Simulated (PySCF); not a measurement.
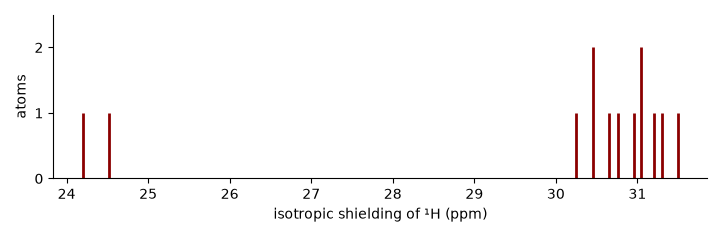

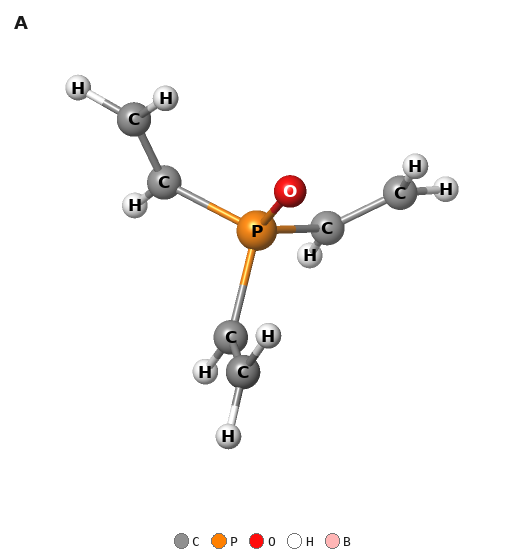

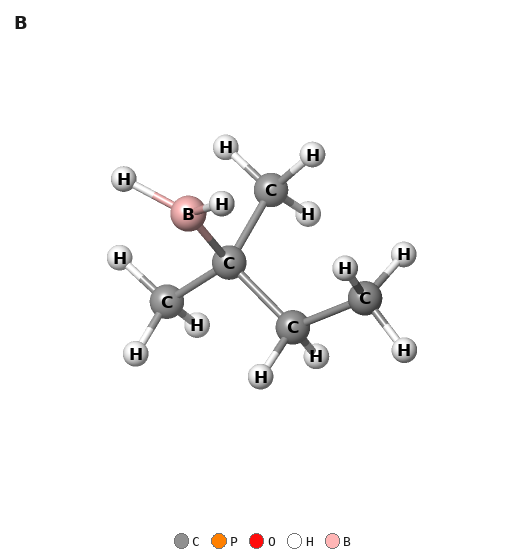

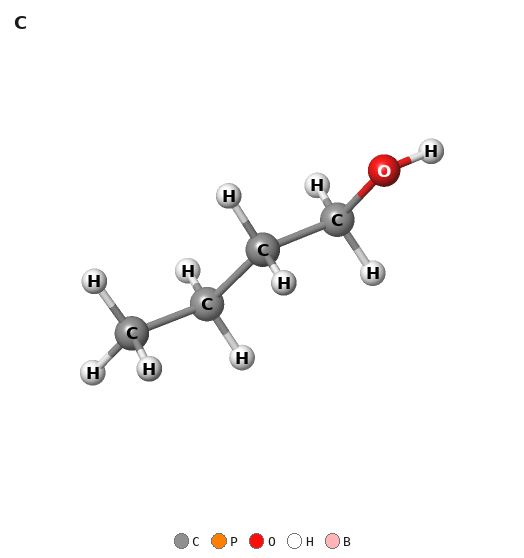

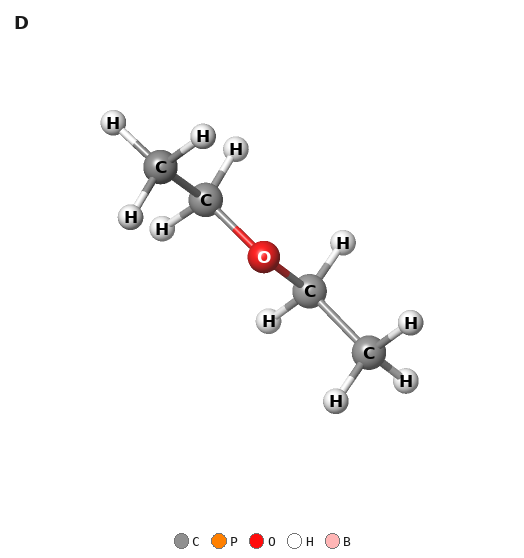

The sticks are computed shieldings of one of the molecules, for one fixed geometry (PBE0-D3(BJ)/def2-SVP) with near-equal lines merged to their mean. Low shielding means a high chemical shift. Method: GIAO PBE0/6-31G* NMR shielding, non-relativistic, gas phase (PySCF 2.14.0).

### Which molecule gives this pattern?

B, `BC(C)(C)CC`. Its 13 H atoms give lines at 24.20, 24.52, 30.25, 30.45 (2 atoms), 30.65, 30.76, 30.96, 31.04 (2 atoms), 31.21, 31.30, 31.49 ppm.

Time and hardware: 4 timed runs behind this (PBE0/6-31G* NMR shielding; inputs of 15 to 19 atoms) took 5.1 to 19 s of wall time each, on one thread of various Arm Neoverse and Intel Xeon processors. The hosts were shared with other jobs, which can slow a run.
